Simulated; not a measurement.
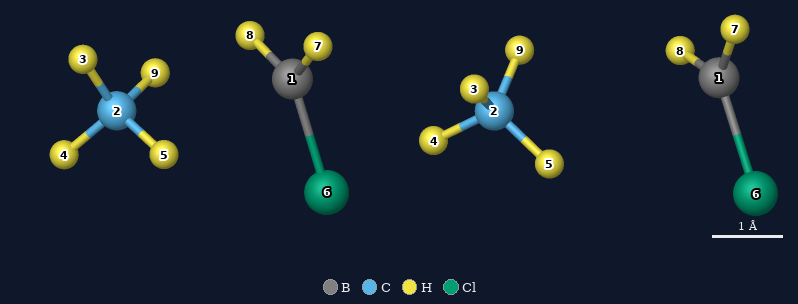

Two geometries of CH$_{6}$BCl, drawn at one scale. One is the start of a relaxation, the other its converged end. Style: ball-and-stick. Shown at a tilt.

Computed with RKS PBE0/def2-SVP. Settings: no spin polarisation; force threshold 0.03 eV/Å; at most 50 steps.

**Which one is relaxed?**

The right one is the relaxed one. The run was meant to prepare an end point of a later path (reaction) calculation, from a guessed geometry; whether the relaxed structure still is that end point isn't judged here. H9 moves most after the best rigid fit: 0.68 Å. Largest moves by element: H 0.68 Å, Cl 0.50 Å, B 0.44 Å, C 0.33 Å. Some distances before and after: C2–H9 1.108 → 1.099 Å, B1–H8 1.195 → 1.203 Å, B1–Cl6 1.748 → 1.742 Å. The energy falls by 2.53 kcal/mol in 20 accepted moves (27 points after the start). The largest force component goes from 0.32 to 0.026 eV/Å. The line search rejected the trial steps at points 2, 10, 11, 17, 19, 25, 26 of the run, counted from 0. The forces were under the threshold at step 9 (counted from 0), but the run went on from there.

Run time: the PBE0/def2-SVP relaxation behind this (9 atoms in its input) needed 47 s on one thread of Intel Xeon 6975P-C (Granite Rapids), with a peak memory of 0.17 GiB. Launch command: `dft run input.yaml --threads 1 --pin off --max-ram 2048MiB --backend cpu --events-out ev --progress --plain --runs-dir out`. The host was shared, and the program was a development build.
